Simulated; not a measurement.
C$_{3}$H$_{9}$MoNO (SMILES C[N]=[Mo]([CH3])([CH3])=[O])

The calculation's input:

```
crystal:
  periodic: [false, false, false]
  atoms:
    - {symbol: C, position_ang: [-0.701331, -2.382595, 0.677720]}
    - {symbol: N, position_ang: [-0.410846, -1.096167, 0.153646]}
    - {symbol: Mo, position_ang: [0.360216, 0.438103, 0.296099]}
    - {symbol: C, position_ang: [1.691516, 0.574762, -1.335885]}
    - {symbol: C, position_ang: [-1.186402, 1.873582, 0.255186]}
    - {symbol: O, position_ang: [1.197120, 0.509826, 1.750958]}
    - {symbol: H, position_ang: [-0.336419, -3.158768, -0.003186]}
    - {symbol: H, position_ang: [-1.783680, -2.511597, 0.783139]}
    - {symbol: H, position_ang: [-0.234497, -2.530711, 1.658687]}
    - {symbol: H, position_ang: [2.248178, 1.515581, -1.265713]}
    - {symbol: H, position_ang: [2.404002, -0.251265, -1.377798]}
    - {symbol: H, position_ang: [1.102703, 0.566822, -2.259823]}
    - {symbol: H, position_ang: [-1.678091, 1.820154, -0.722439]}
    - {symbol: H, position_ang: [-0.753000, 2.870285, 0.392004]}
    - {symbol: H, position_ang: [-1.941469, 1.711289, 1.026705]}
basis:
  gaussian: {orbitals: def2-TZVPP}
hamiltonian: {xc: pbe0, dispersion: d4}
output: {orbitals: {seedname: orbitals}}
```

Run with:

```sh
dft run in.yaml --threads 4 --pin off --events-out ev --progress --plain --max-ram 11315MiB
```

Geometry: PBE0-D4/def2-TZVP; core potentials replace the inner electrons of Mo.

Level of theory: RKS PBE0-D4/def2-TZVPP.

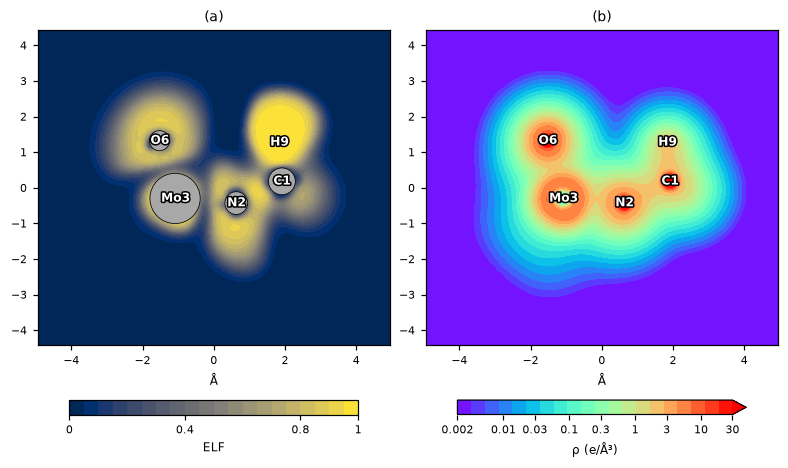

Figure 1. (a) electron localisation function; (b) electron density on the plane of atoms C1, N2 and Mo3. Grey discs cover the atomic cores in the ELF map.

**What does the map show?**

- Atoms in the plane: C, N, Mo, O and H.
- C–N (1.42 Å): ρ at the midpoint is about 2 e/Å³; the ELF peaks at about 0.95 between the atoms, as expected for a shared electron pair.
- Mo–O (1.68 Å): ρ at the midpoint is about 2 e/Å³; the ELF peaks at about 0.80 in the valence shell of O, 0.5 Å from its nucleus, and drops to about 0.40 between the two atoms.
- Mo–N (1.72 Å): ρ is about 1.7 e/Å³ halfway; the ELF peaks at about 0.70 in the valence shell of N, 0.6 Å from its nucleus, and drops to about 0.40 between the two atoms.
- C–H (1.10 Å): the density is about 2 e/Å³ at the midpoint; the ELF climbs to about 1 towards the hydrogen, as it does in any bond to H (a covalent bond by its length).

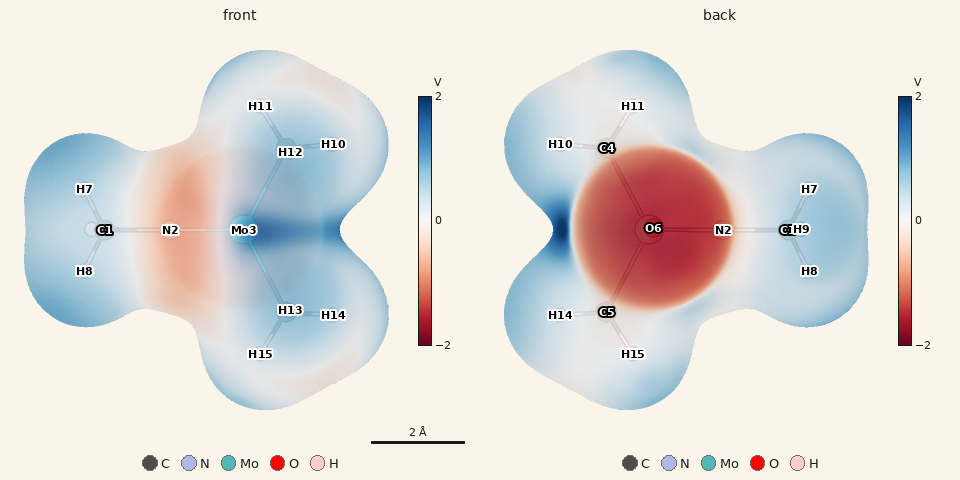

Figure 2. The molecular electrostatic potential painted on the density surface at 0.002 e/bohr³, seen from the front and from behind; red is negative and blue positive.

**Which sites attract a positive test charge, and which a negative one?**

A positive charge is drawn to the negative regions and a negative charge to the positive ones. The most negative region (about −1.6 V) lies over O6, the most positive (about +1.8 V) over Mo3. O6 is a likely acceptor of a hydrogen bond.

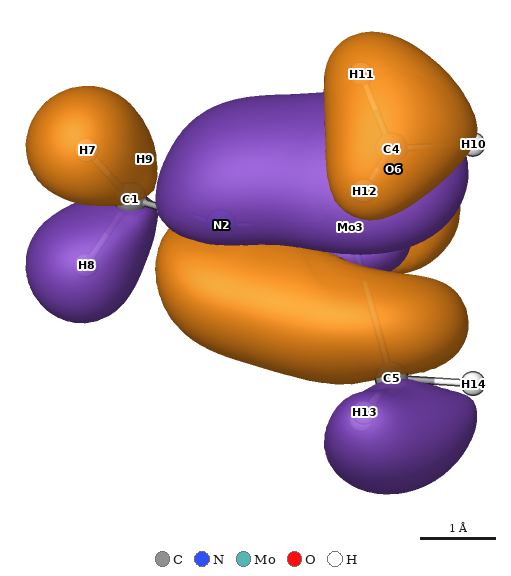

Figure 3. The HOMO at ±0.06 Å⁻³ᐟ² (orange and purple are the two phases), seen at a tilt.

**What is the character of this orbital?**

By Hirshfeld shares it lies mainly on N2 (about 25 %), Mo3 (about 20 %), C4 (about 15 %), C5 (about 15 %) and O6 (about 10 %). Its energy is −7.50 eV.

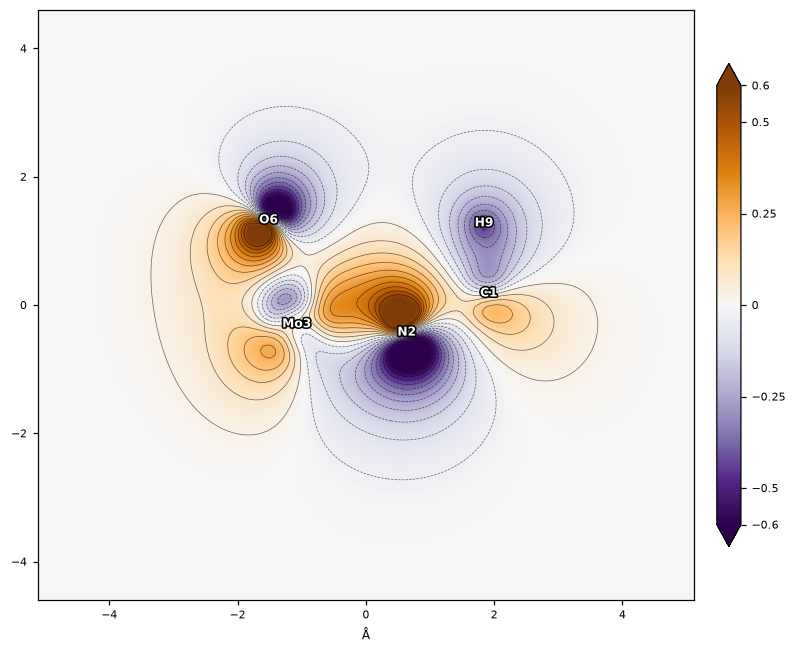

Figure 4. The HOMO−1 on the plane of atoms C1, N2 and Mo3 (values in Å⁻³ᐟ²; the overall sign is arbitrary).

**What is the character of this orbital?**

It lies mainly on N2 (about 45 %), O6 (about 20 %), Mo3 (about 15 %) and C1 (about 10 %). Its energy is −7.55 eV.

Time and hardware: the PBE0-D4/def2-TZVPP single point behind this (15 atoms in its input) took 7 s of wall time on 4 threads of Arm Neoverse V1. The host was shared, so the time is rough. The program was a development build.
